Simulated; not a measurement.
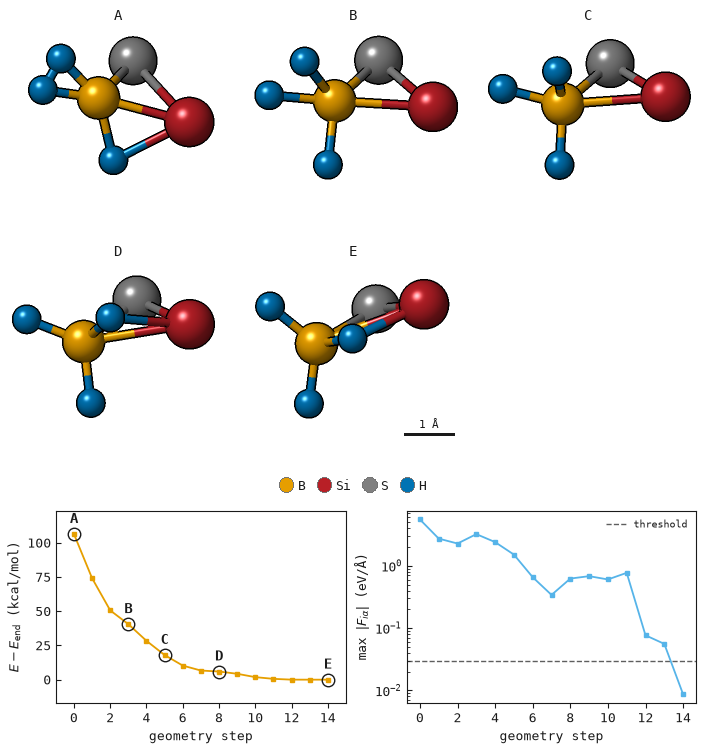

Frames of a relaxation of BSiH3S, marked on the history of the run. The picture is a ball-and-stick view, seen from a free direction.

It is one of the separated reactants of a reaction.

Method: RKS PBE-D4/def2-SVP.

Input
```yaml
crystal:
  periodic: [false, false, false]
  atoms:
    - {symbol: B, position_ang: [-0.515585, -0.166316, -0.402618]}
    - {symbol: Si, position_ang: [1.293891, -0.221931, -0.921228]}
    - {symbol: S, position_ang: [0.430356, 0.550798, 1.141534]}
    - {symbol: H, position_ang: [-1.687552, -0.346374, -0.419900]}
    - {symbol: H, position_ang: [-0.091292, 0.787715, -1.219046]}
    - {symbol: H, position_ang: [-1.367530, -0.783450, 0.061963]}
basis:
  gaussian: {orbitals: def2-SVP}
hamiltonian: {xc: pbe, dispersion: d4}
relax: {f_tol: 0.03, max_steps: 250}
```

Run as
```bash
dft run in.yaml --threads 2 --pin off --events-out ev --progress --plain --max-ram 4352MiB
```

Question: What happens along the run?

Answer: The energy falls by 106.4 kcal/mol in 14 geometry steps. The largest force component goes from 5.5 to 0.0087 eV/Å. H6 moves most after the best rigid fit: 1.53 Å. By element the largest moves are H 1.53 Å, Si 1.09 Å, B 0.47 Å, S 0.29 Å. Some distances before and after: Si2–H5 1.740 → 3.096 Å, H4–H6 0.725 → 1.991 Å, Si2–H6 2.892 → 1.736 Å, B1–Si2 1.883 → 2.338 Å. Bond angles that change, for instance: Si2–B1–H6 143.8° → 47.4°, H4–B1–H6 36.1° → 101.7°, Si2–B1–H5 62.9° → 117.7°. From step 0 to 3: H5 moves most (0.51 Å), energy −65.9 kcal/mol. From step 3 to 5: H6 moves most (0.38 Å), energy −22.6 kcal/mol. From step 5 to 8: H6 moves most (0.46 Å), energy −12.0 kcal/mol. From step 8 to 14: Si2 moves most (0.54 Å), energy −5.95 kcal/mol.

```
step  E − E(0), kcal/mol  largest force component, eV/Å
   0                0.00                         5.5328
   1              -32.27                         2.7290
   2              -55.79                         2.2753
   3              -65.88                         3.2206
   4              -78.06                         2.3989
   5              -88.43                         1.5110
   6              -96.13                         0.6556
   7              -99.76                         0.3407
   8             -100.48                         0.6235
   9             -102.13                         0.6816
  10             -104.58                         0.6035
  11             -105.83                         0.7709
  12             -106.41                         0.0767
  13             -106.43                         0.0558
  14             -106.43                         0.0087
```

Timing: the run behind this (6 atoms in its input) took 13 s (wall time) on 2 threads of Arm Neoverse V2. The host was shared with other jobs. The program was a development build.
